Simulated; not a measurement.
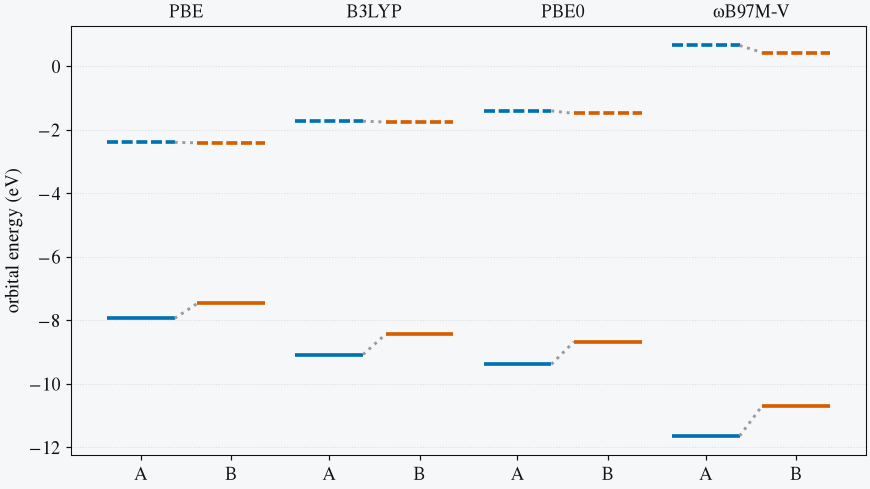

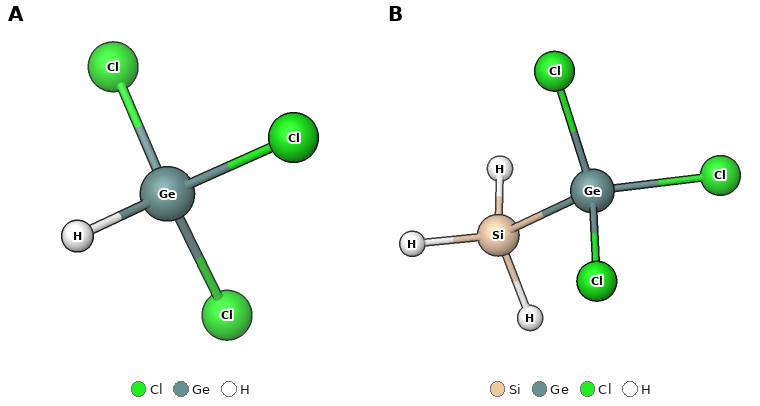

One change: A, GeHCl₃ (SMILES [Cl][GeH]([Cl])[Cl]), becomes B, GeSiH₃Cl₃ (SMILES [SiH3][Ge]([Cl])([Cl])[Cl]). H on Ge is replaced by SiH₃. HOMO (solid) and LUMO (dashed) computed in def2-TZVPP at PBE0-D4/def2-TZVP geometries, both minima by their frequencies, gas phase. Empty levels above zero depend strongly on the basis.

### What does the change do to HOMO and LUMO?

PBE: the HOMO rises by 0.47 eV, the LUMO falls by 0.02 eV, and the separation goes from 5.54 to 5.06 eV. B3LYP: the HOMO rises by 0.64 eV, the LUMO falls by 0.03 eV, and the separation goes from 7.35 to 6.68 eV. PBE0: the HOMO rises by 0.71 eV, the LUMO falls by 0.08 eV, and the separation goes from 7.98 to 7.19 eV. ωB97M-V: the HOMO rises by 0.95 eV, the LUMO falls by 0.22 eV, and the separation goes from 12.29 to 11.12 eV.

### Do the functionals agree on the effect?

They agree on the direction for both levels; the HOMO shift lies between 0.47 and 0.95 eV and the LUMO shift between −0.22 and −0.02 eV, while the separations themselves differ by up to 6.8 eV between functionals.
